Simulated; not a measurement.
```sh
dft run in.yaml --threads 2 --pin off --events-out ev --progress --plain --max-ram 4352MiB
```

```yaml
crystal:
  periodic: [false, false, false]
  atoms:
    - {symbol: C, position_ang: [-1.403856, 0.927946, 0.098198]}
    - {symbol: C, position_ang: [-0.182928, 0.470631, 0.565505]}
    - {symbol: B, position_ang: [0.755103, -0.507229, -0.065603]}
    - {symbol: Cl, position_ang: [0.444499, -1.323130, -1.656915]}
    - {symbol: H, position_ang: [-1.589197, 0.424545, -0.877603]}
    - {symbol: H, position_ang: [0.165422, 0.868248, 1.533018]}
    - {symbol: H, position_ang: [1.810957, -0.861021, 0.403399]}
basis:
  gaussian: {orbitals: "def2-TZVPPD.json"}
total_charge: -1
hamiltonian: {xc: pbe0, dispersion: d4}
output: {orbitals: {seedname: orbitals}}
```

Describe the molecule in this file.

Formula C₂H₃BCl⁻. As SMILES it reads `[H]/[C-]=C\BCl`. It has no ring. Among its groups: B–H bond. The point group is Cs. All atoms lie on one plane. Coordination: 1 C bent; 1 C trigonal planar; 1 B trigonal planar.

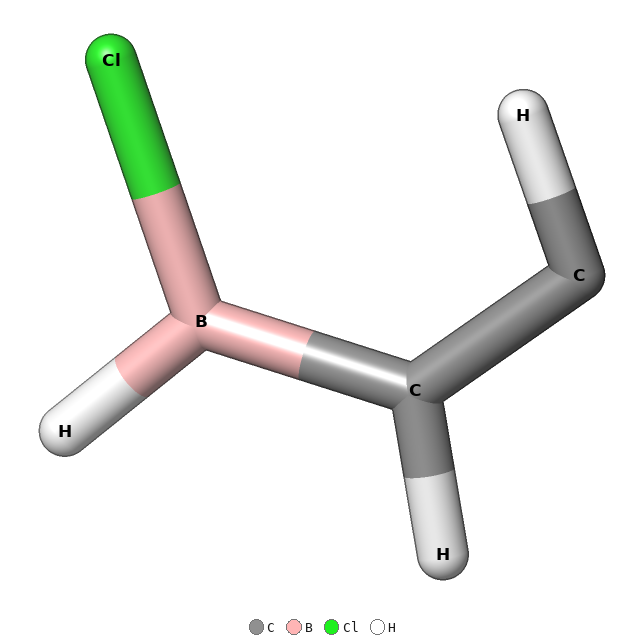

Timing: the PBE0-D4/def2-TZVPPD run behind this (7 atoms in its input) took 3.5 s (wall time) on 2 threads of Arm Neoverse V2. The host was shared, and the program was a development build.
